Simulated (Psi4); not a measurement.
## Run report: C2H4AlCl, single-point calculation

- system: C2H4AlCl
- method: wB97X-D/def2-TZVP, RKS (Psi4 1.11)

The geometry comes from this level: PBE0-D4/def2-TZVP.

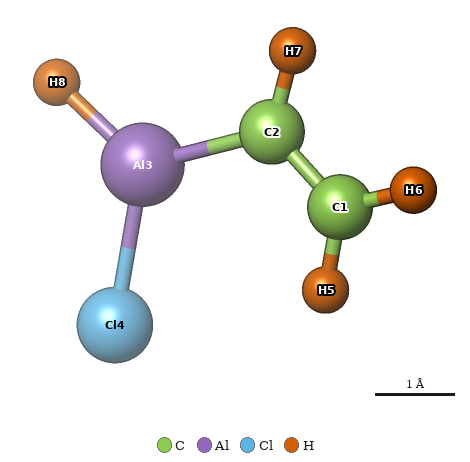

**Figure 1.** The structure as given in the input (ball-and-stick view, seen at a tilt; atoms are numbered from 1 in the order of the input). Sticks mark near contacts. Bond lengths as drawn: Al–C 1.93 Å, Al–Cl 2.10 Å, Al–H 1.58 Å, C–C 1.34 Å and C–H 1.09 Å.

The input (calc.py):
```python
import psi4

psi4.set_memory(1600000000)
psi4.set_num_threads(1)
psi4.set_output_file('psi4.out', False)

mol = psi4.geometry("""
0 1
C     -0.360500     1.303800    -0.310600
C      0.455600     0.478900     0.350300
Al     0.279600    -1.437300     0.212700
Cl    -1.264200    -2.156100    -1.022900
H     -1.156200     0.930300    -0.951000
H     -0.276800     2.387000    -0.246600
H      1.226800     0.936000     0.970800
H      1.187800    -2.499800     0.941600
symmetry c1
""")

psi4.set_options(dict(basis='def2-TZVP', reference='rks', puream=True, scf_type='df', dft_radial_points=99, dft_spherical_points=590))

e = psi4.energy("WB97X-D", molecule=mol)
print('E =', round(e, 9))
```

Run as:
```bash
python calc.py
```

Output:
```
Psi4 1.11 release

   => Loading Basis Set <=

    Name: DEF2-TZVP
    Role: ORBITAL
    Keyword: BASIS

   => WB97X-D: Empirical Dispersion <=

    Chai and Head-Gordon Dispersion Correction

        s6 =       1.000000

         ---------------------------------------------------------
                                   SCF
                              RKS Reference
                        1 Threads,   1525 MiB Core
         ---------------------------------------------------------

  ==> Geometry <==

    Molecular point group: c1
    Full point group: C1

    Geometry (in Angstrom), charge = 0, multiplicity = 1:

       Center              X                  Y                   Z               Mass
    ------------   -----------------  -----------------  -----------------  -----------------
         C            0.023279231323     2.315308964173     0.009841552058    12.000000000000
         C            0.839379231323     1.490408964173     0.670741552058    12.000000000000
         AL           0.663379231323    -0.425791035827     0.533141552058    26.981538530000
         CL          -0.880420768677    -1.144591035827    -0.702458447942    34.968852682000
         H           -0.772420768677     1.941808964173    -0.630558447942     1.007825032230
         H            0.106979231323     3.398508964173     0.073841552058     1.007825032230
         H            1.610579231323     1.947508964173     1.291241552058     1.007825032230
         H            1.571579231323    -1.488291035827     1.262041552058     1.007825032230

  Running in c1 symmetry.

  Rotational constants: A =      0.28788  B =      0.08789  C =      0.06733 [cm^-1]
  Rotational constants: A =   8630.52959  B =   2634.93917  C =   2018.64093 [MHz]
  Nuclear repulsion =  172.957670444223368

  Charge       = 0
  Multiplicity = 1
  Electrons    = 46
  Nalpha       = 23
  Nbeta        = 23

  ==> Algorithm <==

  SCF Algorithm Type is DF.
  DIIS enabled.
  MOM disabled.
  Fractional occupation disabled.
  Guess Type is SAD.
  Energy threshold   = 1.00e-06
  Density threshold  = 1.00e-06
  Integral threshold = 1.00e-12

  ==> Primary Basis <==

  Basis Set: DEF2-TZVP
    Blend: DEF2-TZVP
    Number of shells: 64
    Number of basis functions: 160
    Number of Cartesian functions: 180
    Spherical Harmonics?: true
    Max angular momentum: 3

  ==> DFT Potential <==

   => LibXC <=

    Version 7.1.2

   => Composite Functional: WB97X-D <=

    wB97X-D Hyb-GGA Exchange-Correlation Functional

    Deriv               =              1
    GGA                 =           TRUE
    Meta                =          FALSE

    Exchange Hybrid     =           TRUE
    MP2 Hybrid          =          FALSE

   => Exchange-Correlation Functionals <=

    1.0000   wB97X-D range-separated functional

   => Exact (HF) Exchange <=

    0.7780            HF,LR [omega = 0.2000]
    0.2220               HF

   => LibXC Density Thresholds  <==

    XC_HYB_GGA_XC_WB97X_D:  1.00E-14

   => Molecular Quadrature <=

    Radial Scheme          =       TREUTLER
    Pruning Scheme         =           NONE
    Nuclear Scheme         =       TREUTLER

    Blocking Scheme        =         OCTREE
    BS radius alpha        =              1
    Pruning alpha          =              1
    Radial Points          =             99
    Spherical Points       =            590
    Total Points           =         443309
    Total Blocks           =           3161
    Max Points             =            256
    Max Functions          =            151
    Weights Tolerance      =       1.00E-15

   => Loading Basis Set <=

    Name: (DEF2-TZVP AUX)
    Role: JKFIT
    Keyword: DF_BASIS_SCF

  ==> Integral Setup <==

  DFHelper Memory: AOs need 0.270 GiB; user supplied 0.270 GiB.
  SCF_SUBTYPE=INCORE selected. In-core MEM_DF algorithm will be used.
  Using in-core AOs.

  ==> MemDFJK: Density-Fitted J/K Matrices <==

    J tasked:                   Yes
    K tasked:                   Yes
    wK tasked:                  Yes
    Omega:                2.000E-01
    Memory [MiB]:               276
    Algorithm:                 Core
    Schwarz Cutoff:           1E-12
    Mask sparsity (%):       3.7188
    Fitting Condition:        1E-10

   => Auxiliary Basis Set <=

  Basis Set: (DEF2-TZVP AUX)
    Blend: DEF2-UNIVERSAL-JKFIT
    Number of shells: 150
    Number of basis functions: 478
    Number of Cartesian functions: 568
    Spherical Harmonics?: true
    Max angular momentum: 4

  Cached 50.0% of DFT collocation blocks in 0.738 [GiB].

  Minimum eigenvalue in the overlap matrix is 1.9565492927E-04.
  Reciprocal condition number of the overlap matrix is 2.6700386147E-05.
    Using symmetric orthogonalization.

  ==> Pre-Iterations <==

  SCF Guess: Superposition of Atomic Densities via on-the-fly atomic UHF (no occupation information).

   -------------------------
    Irrep   Nso     Nmo
   -------------------------
     A        160     160
   -------------------------
    Total     160     160
   -------------------------

  ==> Iterations <==

                           Total Energy        Delta E     RMS |[F,P]|

   @DF-RKS iter SAD:  -780.42906231697452   -7.80429e+02   0.00000e+00
   @DF-RKS iter   1:  -781.10783232709480   -6.78770e-01   4.15552e-03 DIIS/ADIIS
   @DF-RKS iter   2:  -781.18501762659446   -7.71853e-02   3.09581e-03 DIIS/ADIIS
   @DF-RKS iter   3:  -781.30521912183758   -1.20201e-01   3.02622e-04 DIIS/ADIIS
   @DF-RKS iter   4:  -781.30619141723321   -9.72295e-04   1.12461e-04 DIIS/ADIIS
   @DF-RKS iter   5:  -781.30632855773001   -1.37140e-04   4.21572e-05 DIIS
   @DF-RKS iter   6:  -781.30635194811509   -2.33904e-05   9.18050e-06 DIIS
   @DF-RKS iter   7:  -781.30635337207843   -1.42396e-06   1.82122e-06 DIIS
   @DF-RKS iter   8:  -781.30635343754136   -6.54629e-08   6.02337e-07 DIIS
  Energy and wave function converged.

  ==> Post-Iterations <==

   Electrons on quadrature grid:
      Ntotal   =   46.0000016527 ; deviation = 1.653e-06

    Orbital Energies [Eh]
    ---------------------

    Doubly Occupied:

       1A   -101.674202     2A    -56.188621     3A    -10.303347
       4A    -10.280804     5A     -9.561572     6A     -7.304148
       7A     -7.301473     8A     -7.300691     9A     -4.262687
      10A     -2.806522    11A     -2.800551    12A     -2.797087
      13A     -0.902921    14A     -0.865653    15A     -0.667637
      16A     -0.561258    17A     -0.515707    18A     -0.485139
      19A     -0.427895    20A     -0.415325    21A     -0.408812
      22A     -0.374158    23A     -0.373069

    Virtual:

      24A      0.001282    25A      0.074750    26A      0.080880
      27A      0.101617    28A      0.134937    29A      0.161111
      30A      0.179072    31A      0.203144    32A      0.211148
      33A      0.221873    34A      0.225264    35A      0.245552
      36A      0.250520    37A      0.284125    38A      0.298576
      39A      0.305580    40A      0.325159    41A      0.327288
      42A      0.331212    43A      0.376592    44A      0.391632
      45A      0.428205    46A      0.454944    47A      0.460751
      48A      0.470765    49A      0.503230    50A      0.522610
      51A      0.523080    52A      0.529472    53A      0.560576
      54A      0.573323    55A      0.610698    56A      0.612507
      57A      0.616831    58A      0.620220    59A      0.670171
      60A      0.677399    61A      0.746227    62A      0.768567
      63A      0.781343    64A      0.794776    65A      0.832807
      66A      0.862324    67A      0.880407    68A      0.920336
      69A      0.920857    70A      0.946244    71A      0.968047
      72A      0.981489    73A      1.027272    74A      1.046228
      75A      1.079512    76A      1.119658    77A      1.150361
      78A      1.168800    79A      1.182960    80A      1.224229
      81A      1.277149    82A      1.310583    83A      1.334928
      84A      1.394085    85A      1.553360    86A      1.553675
      87A      1.651568    88A      1.679920    89A      1.741461
      90A      1.818125    91A      1.841063    92A      1.857232
      93A      1.861154    94A      1.906244    95A      1.908426
      96A      1.922974    97A      1.956536    98A      1.967522
      99A      2.020985   100A      2.028873   101A      2.042073
     102A      2.069048   103A      2.126429   104A      2.159477
     105A      2.173847   106A      2.191016   107A      2.207022
     108A      2.245306   109A      2.263208   110A      2.282922
     111A      2.335090   112A      2.344106   113A      2.368112
     114A      2.401985   115A      2.417663   116A      2.463642
     117A      2.467048   118A      2.506563   119A      2.641071
     120A      2.657795   121A      2.662741   122A      2.750423
     123A      2.789999   124A      2.814854   125A      2.850913
     126A      2.905785   127A      2.920265   128A      2.960144
     129A      2.964579   130A      3.051435   131A      3.146335
     132A      3.207414   133A      3.230979   134A      3.252123
     135A      3.272064   136A      3.373469   137A      3.404415
     138A      3.451142   139A      3.521876   140A      3.522304
     141A      3.723497   142A      3.724647   143A      3.797594
     144A      4.119467   145A      4.261296   146A      4.425207
     147A      4.427683   148A      4.656818   149A      4.708583
     150A      4.831493   151A      7.901340   152A      9.263690
     153A      9.460712   154A      9.644515   155A     10.836862
     156A     10.891841   157A     11.114516   158A     22.117818
     159A     22.640600   160A     24.956521

    Final Occupation by Irrep:
              A
    DOCC [    23 ]
    NA   [    23 ]
    NB   [    23 ]

  @DF-RKS Final Energy:  -781.30635343754136

   => Energetics <=

    Nuclear Repulsion Energy =            172.9576704442233677
    One-Electron Energy =               -1422.1654937866442197
    Two-Electron Energy =                 510.4935082389856689
    DFT Exchange-Correlation Energy =     -42.5895041960814709
    Empirical Dispersion Energy =          -0.0025341380246501
    VV10 Nonlocal Energy =                  0.0000000000000000
    Total Energy =                       -781.3063534375413610

Computation Completed

Properties will be evaluated at   0.000000,   0.000000,   0.000000 [a0]

Properties computed using the SCF density matrix

 Multipole Moments:

 ------------------------------------------------------------------------------------
     Multipole            Electronic (a.u.)      Nuclear  (a.u.)        Total (a.u.)
 ------------------------------------------------------------------------------------

 L = 1.  Multiply by 2.5417464519 to convert [e a0] to [Debye]
 Dipole X            :         -2.1984812            2.5500808            0.3515996
 Dipole Y            :         -6.3084822            6.8795713            0.5710891
 Dipole Z            :         -1.7399147            2.0203277            0.2804131
 Magnitude           :                                                    0.7269089

 ------------------------------------------------------------------------------------

	total time  =         20 seconds =       0.33 minutes
```

Standard output:
```
E = -781.306353438
```

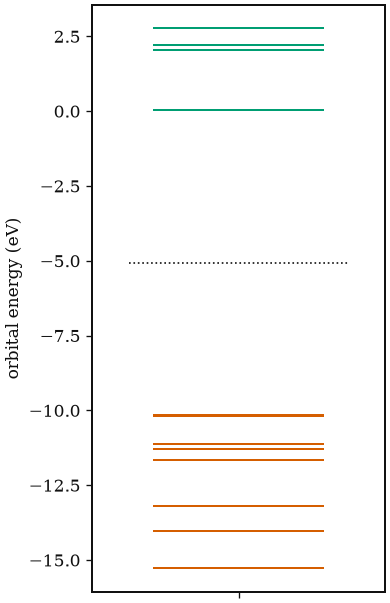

**Figure 2.** Orbital energies near the frontier; the dotted line parts filled from empty levels, and levels within 0.02 eV of each other stand side by side. Highest filled −10.15 eV, lowest empty 0.03 eV, 10.18 eV apart.

Results in brief:

| quantity | value |
| --- | --- |
| outcome | converged |
| total energy | −781.306353 hartree |
| dispersion energy | −0.002534 hartree |
| basis functions | 160 |
| HOMO | −10.15 eV |
| LUMO | 0.03 eV |
| dipole moment | 1.85 D |
| hardware | 1 thread of Intel Xeon @ 2.90GHz (Ice Lake), 16 GiB of memory available, shared host |
| wall time | 22 s |
| peak memory | 1.3 GiB |
